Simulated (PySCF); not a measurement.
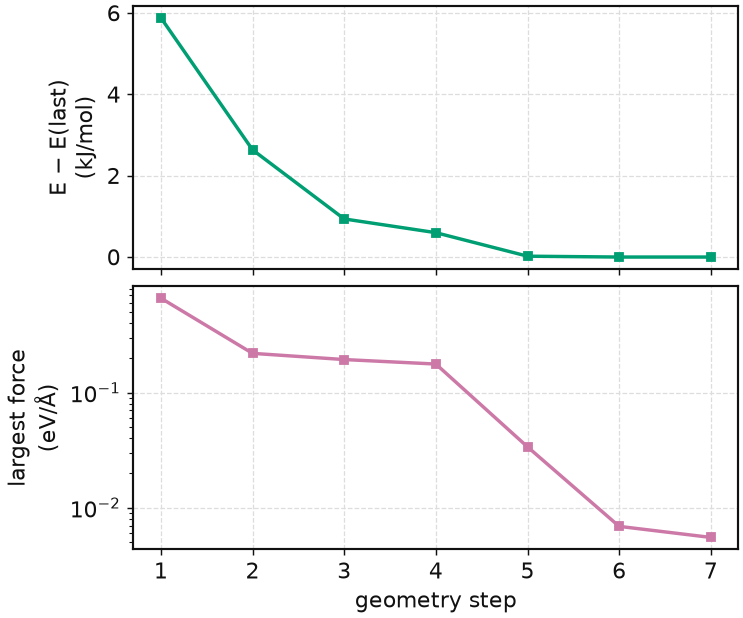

History of a geometry optimisation. The run: H9N3Ra (charge +2), by RKS B3LYP, Ra CRENBL with ECP78, N def2-SVP, H def2-SVP; non-relativistic Hamiltonian with scalar-relativistic core potentials; density fitting in PySCF.

The optimisation met its thresholds at geometry 7, counting the start as the first. The energy fell by about 5.9 kJ/mol from the first step to the last. The largest force goes from about 0.66 eV/Å at the start to 6 × 10⁻³ eV/Å at the end.

The PySCF run behind this (13 atoms in its input) took 34 s of wall time on 2 threads of Arm Neoverse V1. The host was shared with other jobs.
